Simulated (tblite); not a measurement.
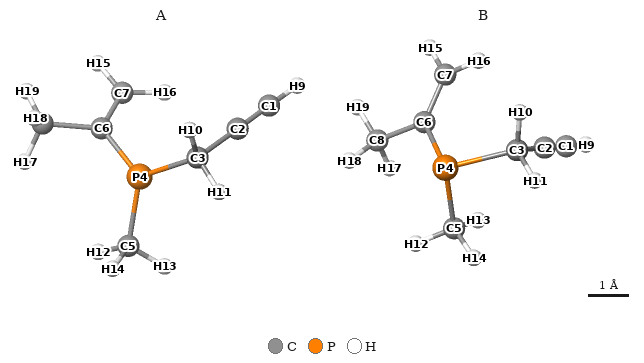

Two geometries of C7H11P, drawn at one scale. One is the start of a relaxation, the other its converged end. A ball-and-stick model, seen from a free direction.

Theory: GFN2-xTB geometry optimisation, gas phase (tblite 0.8.0). 

**Which one is relaxed?**

Structure B is the relaxed one. Over 202 geometry steps the energy falls by 54.5 kcal/mol. The largest moves after the best rigid fit, 2.02 Å, are those of H9 and H16. By element the largest moves are H 2.02 Å, C 1.42 Å, P 0.95 Å. Among the contacts that change: C3–P4 1.782 → 1.876 Å, P4–C6 1.772 → 1.836 Å, C2–C3 1.482 → 1.439 Å, P4–C5 1.816 → 1.855 Å. Among the angles between lasting bonds that change: C3–P4–C5 119.7° → 97.5°, C5–P4–C6 118.7° → 99.1°, C3–P4–C6 119.9° → 101.3°.
